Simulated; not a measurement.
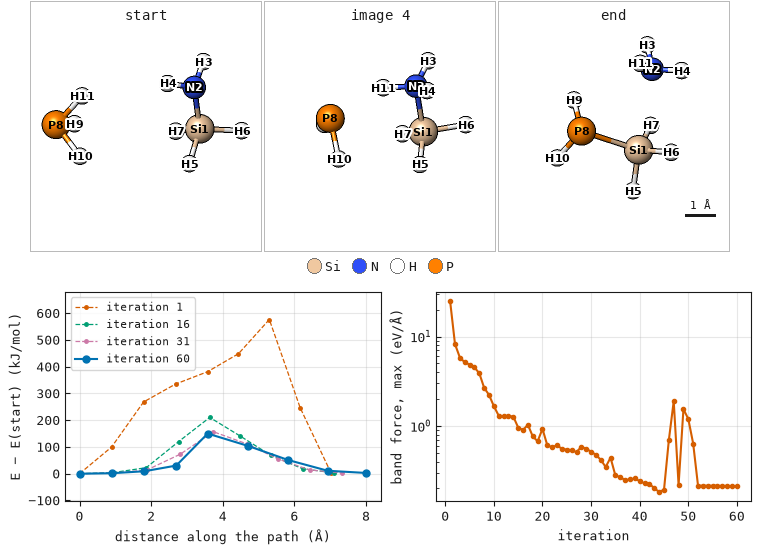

NEB run on SiPNH8, made up of SiNH5 and PH3. Images are numbered from 0 (start) to 8 (end). The plot follows the band through its iterations. Style: ball-and-stick. Shown at a tilt.

Computed with RKS revPBE/6-31G* in the program. Set-up: 7 movable images; climbing image; force threshold 0.05 eV/Å; iteration limit 60; optimiser FIRE; largest step 0.5 Å; starting path through a guess of the saddle point.

Judge this run.

The result isn't final. The band hadn't converged when the run stopped after 60 iterations. The largest component of the band force went from 25 to 0.21 eV/Å. The barrier read from it is provisional, though the highest image hardly moved in the last two iterations. The step length is far from the usual. The first iteration put the highest image at 576.4 kJ/mol. The energy climbs by 150.0 kJ/mol to image 4 and then falls by 147.3 kJ/mol, so the end point sits at +2.8 kJ/mol.

Limits of the set-up: the start holds two separate molecules, 3.0 Å apart at their closest, whose relative position is a soft coordinate and is computed without a dispersion correction.

Cost: the revPBE/6-31G* path search behind this (11 atoms in its input) lasted 15 min of wall time on one thread of Arm Neoverse V1, with a peak memory of 0.12 GiB. The command was `dft run input.yaml --threads 1 --pin off --max-ram 2048MiB --backend cpu --events-out ev --progress --plain --runs-dir out`. The host was shared with other jobs. The program was a development build.
